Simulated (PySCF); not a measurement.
## Geometry relaxation, with input and output: CH₈BN

- system: CH₈BN, SMILES C[BH2-][NH3+]
- method: PBE0-D3(BJ)/def2-SVP geometry optimisation, gas phase (PySCF 2.14.0)

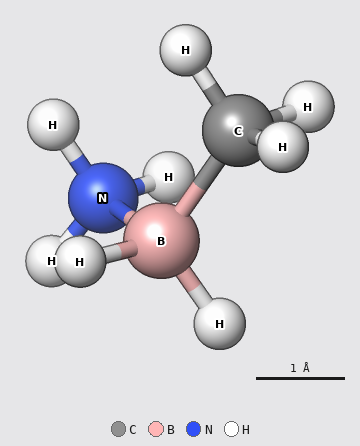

The structure as given in the input (ball-and-stick view, seen at a tilt).

**Results in brief**

- outcome: converged
- total energy: −122.293928 hartree
- dipole moment: 5.36 D
- point group: Cs
- hardware: 1 CPU thread, shared host
- wall time: 8.5 s
- peak memory: 0.35 GiB

**The input**
```
{"job": {"xc": "PBE0", "basis": "def2-SVP", "d3": "d3bj", "grid": 1, "shake": 0.01, "kind": "geom"}, "charge": 0, "multiplicity": 1}
C      1.215250     0.466740    -0.258550
B      0.132750    -0.724500    -0.057980
N     -1.320650     0.031320     0.289790
H      2.217440     0.113090    -0.507100
H      0.908880     1.153580    -1.088800
H      1.303550     1.111910     0.629720
H      0.382300    -1.406930     0.892350
H     -0.059000    -1.341110    -1.053370
H     -2.028520    -0.651670     0.464840
H     -1.167600     0.587230     1.144920
H     -1.546290     0.634520    -0.471480
```

The first line tells a small driver script what to run in PySCF; the rest is the geometry in Å.

Command:
```bash
OMP_NUM_THREADS=1 python <driver script> task.json out
```

**Output**
```
step   0  E = -122.28987328  max force = 0.035479
step   1  E = -122.29354823  max force = 0.008850
step   2  E = -122.29386152  max force = 0.002964
step   3  E = -122.29392063  max force = 0.000422
step   4  E = -122.29392771  max force = 0.000259
optimisation converged
```

**Trajectory as extended XYZ (Å, eV, eV/Å), 5 frames, from step=0 to step=4**
```
11
Properties=species:S:1:pos:R:3:forces:R:3 step=0 energy=-3327.67695
C     1.2152    0.4667   -0.2586   -0.9145   0.5062  -0.3607
B     0.1328   -0.7245   -0.0580    0.3710   1.0812   0.1625
N    -1.3207    0.0313    0.2898    1.8244  -0.1271   1.1299
H     2.2174    0.1131   -0.5071    0.2498  -0.2124  -0.0290
H     0.9089    1.1536   -1.0888    0.2135  -0.2312   0.1940
H     1.3035    1.1119    0.6297    0.1587   0.0500   0.2036
H     0.3823   -1.4069    0.8923   -0.0690  -0.4746   0.5946
H    -0.0590   -1.3411   -1.0534   -0.3101  -0.5567  -0.7396
H    -2.0285   -0.6517    0.4648   -0.7889  -0.4890   0.0199
H    -1.1676    0.5872    1.1449   -0.2436  -0.1640  -0.4640
H    -1.5463    0.6345   -0.4715   -0.4912   0.6177  -0.7112
11
Properties=species:S:1:pos:R:3:forces:R:3 step=1 energy=-3327.77695
C     1.1375    0.6338   -0.0699    0.1905   0.0370   0.0122
B     0.2032   -0.6648    0.0770   -0.0642  -0.1982  -0.0924
N    -1.3298   -0.1272    0.2595   -0.4551   0.2201  -0.1365
H     2.1867    0.3278   -0.2391   -0.1120   0.0328   0.0361
H     0.8668    1.2729   -0.9303   -0.0020   0.0253  -0.0435
H     1.1458    1.2845    0.8265    0.0078  -0.0462  -0.0249
H     0.4143   -1.3464    1.0807    0.0023   0.0248  -0.0390
H     0.1197   -1.3570   -0.9453    0.1076   0.0455   0.1138
H    -2.0132   -0.8835    0.3454    0.1444  -0.0010  -0.0963
H    -1.4510    0.4650    1.0807    0.1331   0.0557   0.1515
H    -1.6009    0.4502   -0.5455    0.0476  -0.1957   0.1190
11
Properties=species:S:1:pos:R:3:forces:R:3 step=2 energy=-3327.78547
C     1.1412    0.6349   -0.0728   -0.0025   0.0206  -0.0075
B     0.1980   -0.6627    0.0721    0.0053  -0.0425  -0.0455
N    -1.3422   -0.1231    0.2607   -0.1524   0.1330   0.0158
H     2.1868    0.3236   -0.2308   -0.0045  -0.0124   0.0083
H     0.8814    1.2754   -0.9375    0.0041  -0.0066   0.0060
H     1.1468    1.2834    0.8234    0.0014  -0.0004   0.0039
H     0.4087   -1.3405    1.0762   -0.0044   0.0073   0.0029
H     0.1343   -1.3571   -0.9440    0.0169   0.0119   0.0372
H    -2.0111   -0.8898    0.3430    0.0580  -0.0226  -0.0130
H    -1.4450    0.4653    1.0912    0.0686  -0.0499  -0.0207
H    -1.6199    0.4460   -0.5421    0.0096  -0.0383   0.0127
11
Properties=species:S:1:pos:R:3:forces:R:3 step=3 energy=-3327.78708
C     1.1414    0.6359   -0.0737   -0.0217   0.0044   0.0020
B     0.1950   -0.6602    0.0682    0.0164   0.0121  -0.0074
N    -1.3472   -0.1200    0.2596   -0.0097   0.0171  -0.0081
H     2.1858    0.3185   -0.2237    0.0131  -0.0082   0.0009
H     0.8895    1.2760   -0.9407    0.0039  -0.0041   0.0035
H     1.1445    1.2845    0.8224   -0.0002   0.0042   0.0018
H     0.4029   -1.3347    1.0748   -0.0033  -0.0022   0.0125
H     0.1384   -1.3571   -0.9434   -0.0075  -0.0067  -0.0059
H    -2.0042   -0.8956    0.3437    0.0079  -0.0115   0.0149
H    -1.4356    0.4626    1.0941    0.0084  -0.0175  -0.0062
H    -1.6315    0.4454   -0.5417   -0.0074   0.0125  -0.0080
11
Properties=species:S:1:pos:R:3:forces:R:3 step=4 energy=-3327.78728
C     1.1419    0.6364   -0.0738   -0.0087  -0.0023   0.0022
B     0.1945   -0.6589    0.0665    0.0095   0.0092   0.0005
N    -1.3485   -0.1195    0.2583    0.0114  -0.0031  -0.0133
H     2.1865    0.3166   -0.2202    0.0036  -0.0017   0.0014
H     0.8938    1.2760   -0.9420    0.0027  -0.0017  -0.0002
H     1.1436    1.2857    0.8218   -0.0010   0.0015  -0.0004
H     0.4003   -1.3321    1.0749   -0.0013  -0.0018   0.0049
H     0.1383   -1.3574   -0.9441   -0.0048  -0.0031  -0.0051
H    -2.0013   -0.8982    0.3454   -0.0008  -0.0021   0.0093
H    -1.4330    0.4610    1.0943   -0.0039  -0.0023   0.0011
H    -1.6368    0.4457   -0.5417   -0.0068   0.0072  -0.0005
```

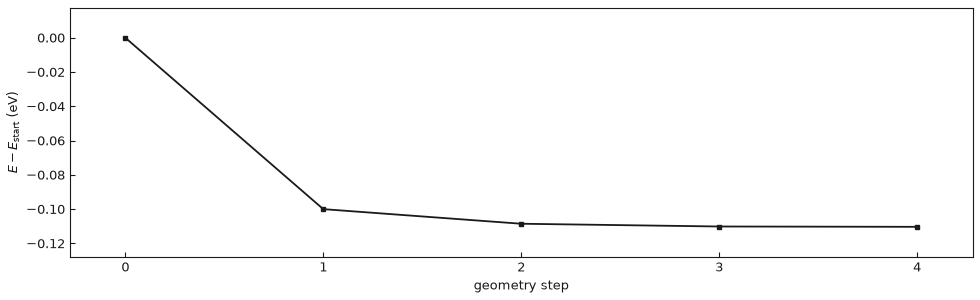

Progress of the relaxation, step by step (steps are counted from 0).

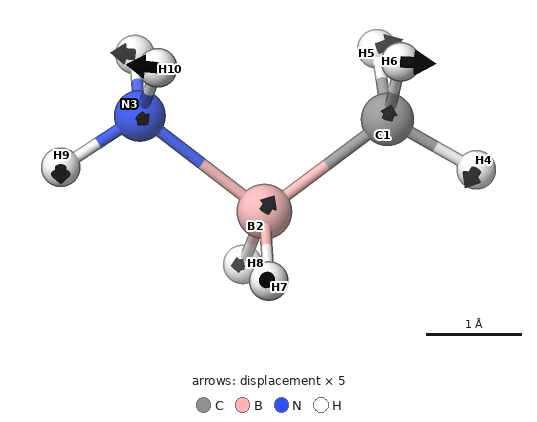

The starting structure with the displacements as black arrows, magnified 5 times (ball-and-stick view, seen at a tilt). The two geometries are laid on each other by the best rigid fit. After 4 geometry steps the energy has fallen by 0.110 eV. Largest force component: 1.8 eV/Å at the start, 0.013 eV/Å at the end. H6 moves most after the best rigid fit: 0.076 Å. By element the largest moves are H 0.076 Å, B 0.042 Å, C 0.034 Å, N 0.029 Å. Distances before and after: B2–H8 1.186 → 1.230 Å, B2–H7 1.196 → 1.230 Å, B2–N3 1.675 → 1.646 Å, N3–H11 0.997 → 1.021 Å. Among the angles that change: H9–N3–H11 112.8° → 108.0°, B2–N3–H10 106.7° → 111.1°, B2–C1–H4 113.8° → 109.6°. (Atoms are counted from 1 in the order of the input.)

Hardware used: one thread of Arm Neoverse V1. The machine was shared with other jobs.
